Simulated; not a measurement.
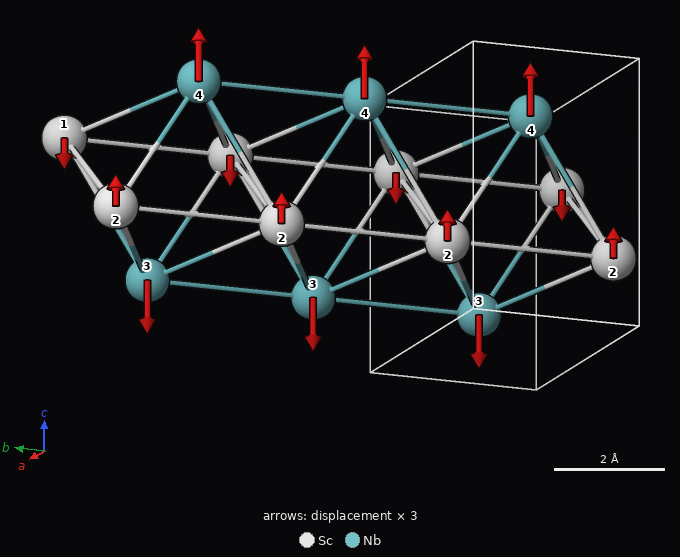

This is a relaxation of crystalline ScNb (built on the AuCd (B19)_51 type) (coarse preliminary run). The starting structure is drawn; red arrows show the displacements (the part carried along by the change of the cell is left out), 3 times their true length.

The picture is a ball-and-stick view of the cell of the calculation, repeated 1 × 3 × 1 with one cell outlined, seen from a free direction.

Case: AuCd (B19) type (Pmma, No. 51).

Theory: DFT PBE, scalar-relativistic, plane waves, PAW.

The input:
```yaml
crystal:
  lattice:
    - [4.9668790792, 0.0, 0.0]
    - [0.0, 3.286905273, 0.0]
    - [0.0, 0.0, 5.0712252783]
  atoms:
    - { symbol: Sc, position: [0.75, 0.0, 0.687] }
    - { symbol: Sc, position: [0.25, 0.0, 0.313] }
    - { symbol: Nb, position: [0.75, 0.5, 0.188] }
    - { symbol: Nb, position: [0.25, 0.5, 0.812] }
basis:
  ecutwfc: 420
kpoints:
  mp_grid: { grid: [4, 6, 4] }
hamiltonian:
  xc: pbe
scf:
  occupations: { method: gaussian, width: 0.1 }
  lower_state_search: "off"
output:
  forces: true
  stress: true
  eigenvalues: true
relax:
  adjacent_minimum: "off"
  f_tol: 0.04
  max_steps: 70
  cell: { stress_tol: 0.4 }
```

Command:
```bash
dft run input.yaml --threads 1 --pin off --max-ram 2560MiB --backend cpu --events-out ev --progress --plain --runs-dir out
```

### Atoms of which element are displaced furthest, and by how much?

Niobium: up to 0.35 Å, against 0.21 Å for scandium.

### What did the optimiser do to the structure, and how much energy did it gain?

The largest moves relative to the cell, 0.35 Å, are those of Nb3 and Nb4. Nb4 goes along +c. Largest moves by element: Nb 0.35 Å, Sc 0.21 Å. Cell: a 4.967 → 4.925 Å (−0.8 %), b 3.287 → 3.003 Å (−8.6 %), c 5.071 → 5.573 Å (+9.9 %). Volume −0.5 %. Some distances before and after: Nb3–Nb4 3.131 → 2.831 Å, Sc1–Sc1 3.287 → 3.003 Å, Nb3–Nb3 3.287 → 3.003 Å, Sc1–Nb3 3.017 → 3.284 Å. The space group stays Pmma (No. 51). Over 7 accepted moves (8 points after the start) the energy falls by 107 meV per atom. Largest force component: 1.1 eV/Å at the start, 0.0095 eV/Å at the end. The pressure goes from −1.22 to −0.08 GPa. The SCF was repeated once at an unchanged geometry on a basis and grid sized afresh for the cell, which shifted the energy by 0.1 meV per atom at most.

Timing: the PBE cell relaxation behind this (4 atoms in its input) took 48 s on one thread of Intel Xeon at 2.7 GHz, with a peak memory of 0.43 GiB. The host was shared, so the time is rough. The program was a development build.
